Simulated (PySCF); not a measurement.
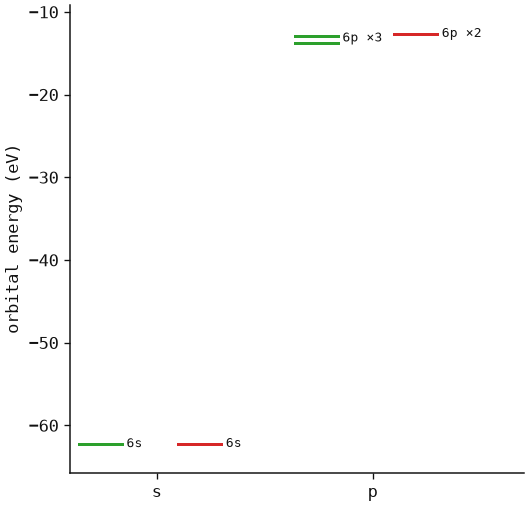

Fig. 1: Orbital energies of the mean field, from the top down to −62.3 eV, by angular momentum, α spin at the left of each column and β at the right; ×n counts the orbitals under one label. Empty levels that the record names by l alone aren't drawn. The highest filled orbital is 6p β at −12.6 eV, the lowest empty one s α at −13.6 eV.

Atomic calculation for Rn⁺

Rn⁺, configuration 1s2 2s2 2p6 3s2 3p6 3d10 4s2 4p6 4d10 4f14 5s2 5p6 5d10 6s2 6p5, multiplicity 2. Computed at this level: unrestricted BP86, jorge-DZP-DKH, spin-free X2C-1e, Gaussian nucleus (PySCF).

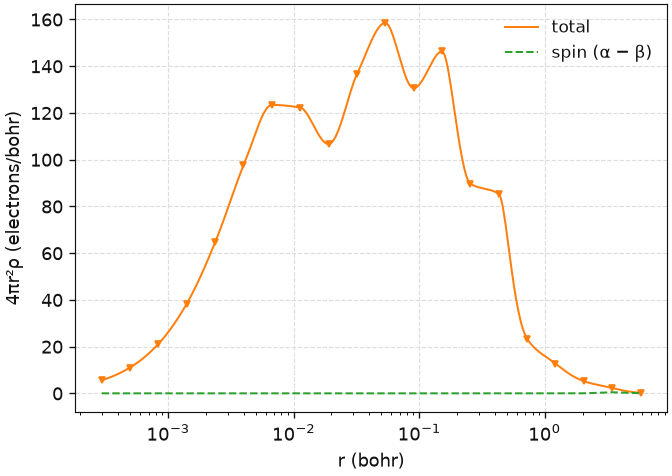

Fig. 2: Spherically averaged radial density 4πr²ρ of the mean field and its spin part; markers are the stored points, which are sparse, and the line is a monotone interpolation between them. The largest stored value is 158 electrons/bohr at r = 0.054 bohr. Root-mean-square radii of the shells: 4d 0.431, 5s 0.851, 5d 1.04, 6s 1.82, 5p 1.96, 6p 3.92 bohr.

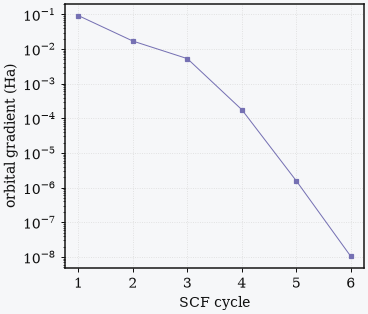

Fig. 3: Convergence: orbital gradient against the SCF cycle. The residual falls at every step. It goes from 0.092 to 1.0×10⁻⁸ in 6 steps.

Input and output of the run follow.

**Input**
```python
from pyscf import gto, scf, dft, mp, cc
import basis_set_exchange as bse
mol = gto.M(atom="Rn 0 0 0", charge=1, spin=1, symmetry="D2h",
            basis=gto.basis.parse(bse.get_basis("jorge-DZP-DKH", elements=["Rn"], fmt="nwchem", header=False)),
            nucmod="G")
mf = dft.UKS(mol, xc="B88,P86").sfx2c1e()
mf.irrep_nelec = {'Ag': (12, 12), 'B1g': (3, 3), 'B2g': (3, 3), 'B3g': (3, 3), 'Au': (1, 1), 'B1u': (7, 7), 'B2u': (7, 7), 'B3u': (7, 6)}
mf.kernel()
```

The script is an equivalent of what the driver set up; the driver started from orbitals of its own, so the log can be shorter than this script's would be, and it computed the properties (radii, ⟨L²⟩, response) afterwards. It held the occupations shell by shell, which the script's counts by irreducible representation don't always enforce.

The run was one of a batch that the task file lists, launched with:
```bash
OMP_NUM_THREADS=1 python <driver script> TASK.json OUT
```

**Log (extracts)**
```
damping factor = 0
level_shift factor = 0
DIIS = <class 'pyscf.scf.diis.CDIIS'>
diis_start_cycle = 1
diis_space = 10
diis_damp = 0
SCF conv_tol = 1e-09
SCF conv_tol_grad = None
number electrons alpha = 43  beta = 42
XC functionals = B88,P86
    A. D. Becke.,  Phys. Rev. A 38, 3098 (1988)
    J. P. Perdew.,  Phys. Rev. B 33, 8822 (1986)
cycle= 1 E= -23511.3099078981  delta_E= -0.0392  |g|= 0.0923  |ddm|= 0.498
cycle= 2 E= -23511.3105668869  delta_E= -0.000659  |g|= 0.017  |ddm|= 0.0828
cycle= 3 E= -23511.3106030464  delta_E= -3.62e-05  |g|= 0.00529  |ddm|= 0.0158
cycle= 4 E= -23511.3106046632  delta_E= -1.62e-06  |g|= 0.000178  |ddm|= 0.00175
cycle= 5 E= -23511.3106046659  delta_E= -2.69e-09  |g|= 1.57e-06  |ddm|= 0.000128
cycle= 6 E= -23511.3106046659  delta_E= -1.46e-11  |g|= 1.04e-08  |ddm|= 2.78e-07
converged SCF energy = -23511.3106046659  <S^2> = 0.75000093  2S+1 = 2.0000009
```

**Results in brief**

- outcome: converged
- total energy: −23511.3106 hartree
- ⟨S²⟩: 0.750
- ⟨L²⟩: 2.00
- SCF iterations: 6
- hardware: 1 thread of Arm Neoverse V1, 23 GiB of memory available, shared host
- wall time: 3.3 s

**Notes**

The driver held the occupations shell by shell, and empty s levels lie below the filled 6p. Radii and densities are those of the two-component orbitals, without the picture-change correction, so the innermost s shells come out slightly too small (about 1 % for 1s near Z = 40, more for heavier atoms).
